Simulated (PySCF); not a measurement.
# One shape, several levels: C4H8O3 (SMILES COC1OCCO1)

Wanted: a comparison of 6 runs (B3LYP/6-31G*, BHLYP/6-31G*, CAM-B3LYP/6-31G*, M06-L/6-31G*, SVWN5/6-31G*, wB97X/6-31G*) of C4H8O3. The job is set up through a Python script.

Program for the calculation: PySCF 2.14.0.

1 further run of the same task is left out (set aside as unsound or not needed).

## Step 1: The structure to begin with

The species is C4H8O3 (15 atoms), meant as a singlet with charge 0. As SMILES, `COC1OCCO1`. The shape is that of a GFN2-xTB optimisation. This is one conformer, not always the lowest.

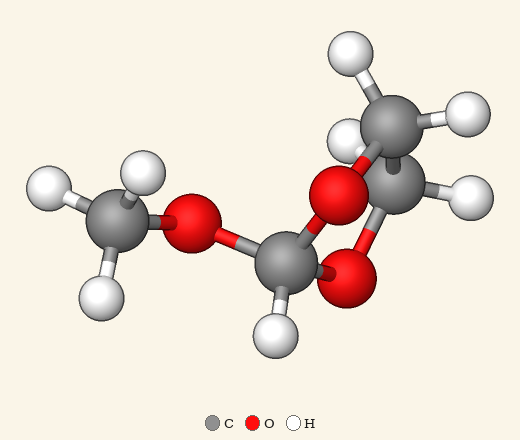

The structure, seen from a chosen angle (carbon grey, oxygen red, hydrogen white).

## Step 2: A single-point energy at B3LYP/6-31G(d) (spherical functions) (run 1)

input.xyz

```xyz
15
C4H8O3
C      0.482830    -1.458910     1.746170
O     -0.175120    -1.154480     0.535480
C      0.610000    -0.440470    -0.369980
O      0.802070     0.880260     0.033330
C     -0.332180     1.602710    -0.420460
C     -0.942000     0.693030    -1.509310
O     -0.034430    -0.395820    -1.585920
H     -0.238460    -2.004700     2.349290
H      1.363980    -2.083030     1.560840
H      0.792330    -0.546250     2.264050
H      1.597900    -0.915650    -0.485470
H      0.020680     2.559920    -0.806060
H     -1.031680     1.767440     0.404300
H     -0.980360     1.159700    -2.493930
H     -1.935550     0.336250    -1.222340
```

job.py

```python
from pyscf import gto, dft

molecule = gto.M(
    atom='input.xyz',
    basis='6-31g*',
    verbose=3,
    max_memory=1860,
    spin=0,
    charge=0,
)

ks = dft.RKS(molecule, xc='b3lyp')
ks.conv_tol = 1e-10
ks.grids.level = 5
ks.kernel()
if not ks.converged:
    ks = ks.newton().run(ks.mo_coeff, ks.mo_occ)

energy = ks.e_tot
print('Final energy', energy)
```

Launch:

```console
$ OMP_NUM_THREADS=1 python job.py
```

What it wrote:

```text
converged SCF energy = -382.873778388063
Final energy -382.8737783880633
```

It took 47 s on 1 thread of Arm Neoverse V2, shared host; peak memory 0.64 GiB.

## Step 3: The energy at BHLYP/6-31G(d) (spherical functions) (run 2)

run.py

```python
from pyscf import gto, dft

mol = gto.M(
    atom='''
C      0.482830    -1.458910     1.746170
O     -0.175120    -1.154480     0.535480
C      0.610000    -0.440470    -0.369980
O      0.802070     0.880260     0.033330
C     -0.332180     1.602710    -0.420460
C     -0.942000     0.693030    -1.509310
O     -0.034430    -0.395820    -1.585920
H     -0.238460    -2.004700     2.349290
H      1.363980    -2.083030     1.560840
H      0.792330    -0.546250     2.264050
H      1.597900    -0.915650    -0.485470
H      0.020680     2.559920    -0.806060
H     -1.031680     1.767440     0.404300
H     -0.980360     1.159700    -2.493930
H     -1.935550     0.336250    -1.222340
''',
    max_memory=1860,
    verbose=4,
    basis='6-31g*',
)

ks = dft.RKS(mol)
ks.xc = 'bhandhlyp'
ks.conv_tol = 1e-10
ks.grids.level = 5
ks.kernel()
if not ks.converged:
    ks = ks.newton().run(ks.mo_coeff, ks.mo_occ)

etot = ks.e_tot
print('Final energy', etot)
```

Launch:

```console
$ OMP_NUM_THREADS=1 python run.py
```

What it wrote:

```text
PySCF version 2.14.0

[... 85 lines left out ...]
converged SCF energy = -382.667134235604
Final energy -382.66713423560435
```

Wall time 46 s (1 thread of Arm Neoverse V2, shared host); peak memory 0.64 GiB.

Runs 3 to 5 aren't shown in full; the table further down has their settings and results.

## Step 4: A single-point energy at wB97X/6-31G(d) (spherical functions) (run 6)

job.py

```python
from pyscf import gto, dft

system = gto.M(
    atom='''
C      0.912416    -2.756940     3.299783
O     -0.330929    -2.181651     1.011911
C      1.152733    -0.832368    -0.699161
O      1.515693     1.663450     0.062985
C     -0.627729     3.028683    -0.794554
C     -1.780122     1.309637    -2.852183
O     -0.065063    -0.747991    -2.996954
H     -0.450624    -3.788334     4.439515
H      2.577549    -3.936356     2.949560
H      1.497287    -1.032263     4.278434
H      3.019593    -1.730328    -0.917405
H      0.039080     4.837548    -1.523233
H     -1.949593     3.339978     0.764016
H     -1.852612     2.191515    -4.712845
H     -3.657659     0.635420    -2.309888
''',
    charge=0,
    unit='bohr',
    max_memory=1860,
    verbose=3,
    basis='6-31g*',
)

mf = dft.RKS(system)
mf.xc = 'wb97x'
mf.grids.level = 5
mf.conv_tol = 1e-10
mf.kernel()
if not mf.converged:
    mf = mf.newton().run(mf.mo_coeff, mf.mo_occ)

energy = mf.e_tot
print('E = %.10f Eh' % energy)
```

Launch:

```console
$ OMP_NUM_THREADS=1 python job.py
```

What it wrote:

```text
converged SCF energy = -382.785044278403
E = -382.7850442784 Eh
```

It took 72 s on 1 thread of Arm Neoverse V2, shared host; peak memory 0.64 GiB.

## Step 5: The series

```csv
run,level,energy (Eh),dipole moment (D),HOMO energy (eV),LUMO energy (eV),wall time
1,B3LYP/6-31G* (spherical functions),-382.873778,1.30,-7.00,2.42,47 s
2,BHLYP/6-31G* (spherical functions),-382.667134,1.39,-8.97,3.71,46 s
3,CAM-B3LYP/6-31G* (spherical functions),-382.714064,1.34,-8.73,3.81,74 s
4,M06-L/6-31G* (spherical functions),-382.817998,1.28,-6.00,2.10,94 s
5,SVWN5/6-31G* (spherical functions),-379.812388,1.29,-5.65,1.40,32 s
6,wB97X/6-31G* (spherical functions),-382.785044,1.36,-9.78,4.99,72 s
```

## Step 6: Results

| quantity | value |
| --- | --- |
| run 6: total energy | -382.78504 Eh |
| run 6: dipole moment | 1.36 D |
| run 6: HOMO energy | -9.78 eV |
| run 6: LUMO energy | 4.99 eV |
| run 6: HOMO–LUMO gap | 14.77 eV |

What this shows: The dipole moment (its size) runs from 1.28 D (M06-L/6-31G*) to 1.39 D (BHLYP/6-31G*). The HOMO–LUMO gap runs from 7.05 eV (SVWN5/6-31G*) to 14.77 eV (wB97X/6-31G*). Totals of different functionals can't be ranked against each other. All runs together took 6.1 min, the longest 94 s.
